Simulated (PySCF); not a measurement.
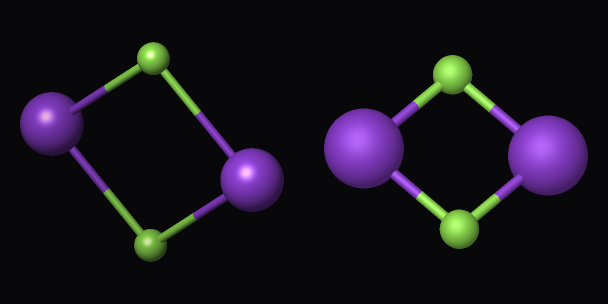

Both panels show the same species. Colours: potassium purple, fluorine green.

The computed structure is the end point of a PBE0/def2-TZVP optimisation.

> Which formula does it have?

K2F2, 4 atoms: 2 potassium and 2 fluorine.

> Count the bonded pairs by element.

4 F–K. Sticks follow a distance rule.

> Give the symmetry (Schoenflies symbol).

D2h.

More results for the same structure follow; atom numbers are the same in all pictures, views and colours differ.

### Geometry

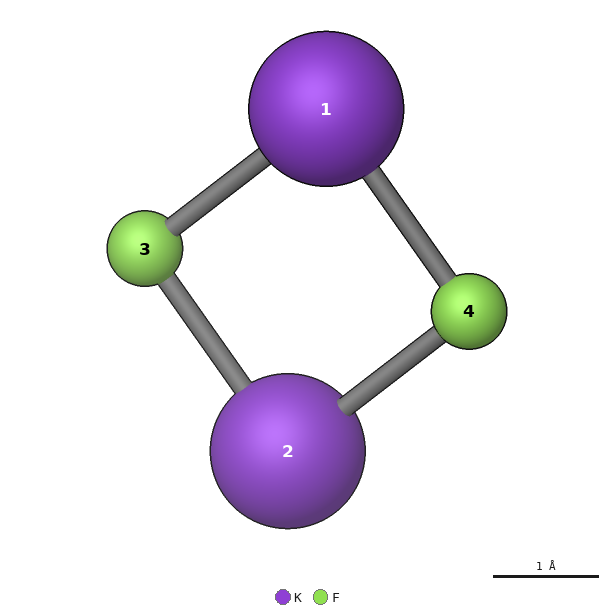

The atoms are numbered.

List the bonds and their lengths.

| bond | length (Å) |
| --- | --- |
| K1–F3 | 2.381 |
| K1–F4 | 2.381 |
| K2–F3 | 2.381 |
| K2–F4 | 2.381 |

### Vibrations

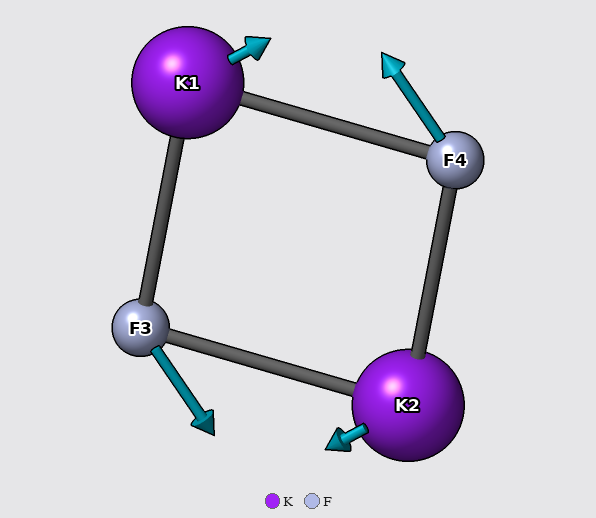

The arrows show one normal mode. Harmonic vibrations computed with RKS-based PBE0, K def2-TZVP, F def2-TZVP; non-relativistic; density fitting (PySCF 2.14.0) at a stationary point of the same level.

> Describe the motion.

Mostly out-of-phase stretching of 4 K–F bonds.

> Estimate its harmonic wavenumber.

262 cm⁻¹, infrared intensity 0.0 km/mol; it is mode 3 of 6 counted from the lowest.

### Thermal motion

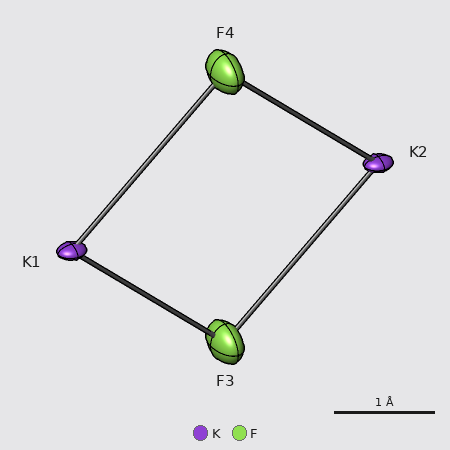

Displacement ellipsoids at the 50 % level, enlarged 2 times, from the internal vibrations of the free molecule (harmonic, no overall translation or rotation; no half-axis is drawn under 0.075 Å). Vibrations computed with RKS-based PBE0, K def2-TZVP, F def2-TZVP; non-relativistic; density fitting (PySCF 2.14.0). Temperature: 200 K.

List U_eq and the three principal root-mean-square amplitudes for each kind of atom.

```tsv
atom	U_eq (Å²)	rms amplitudes (Å)
K1, K2	0.0017	0.026, 0.045, 0.050
F3, F4	0.0053	0.053, 0.069, 0.092
```

### Charges

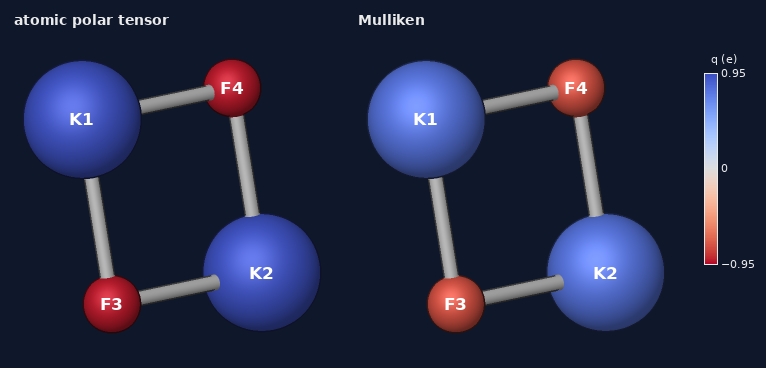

Atomic charges of one calculation by 2 schemes, on one colour scale. Method: PBE0/def2-TZVP (PySCF 2.14.0).

> Which scheme gives the most polar picture (largest mean size of the charges)?

The atomic polar tensor charges are the largest in size here.

List the charges (e), one line for each set of equivalent atoms.

```csv
atom,atomic polar tensor,Mulliken
"K1, K2",0.91,0.76
"F3, F4",−0.91,−0.76
```

Mulliken values depend strongly on the basis set and can even reverse the polarity of a bond.

Run time: the PySCF run behind this (4 atoms in its input) took 47 s on 4 threads of Arm Neoverse N1. The host was shared with other jobs.
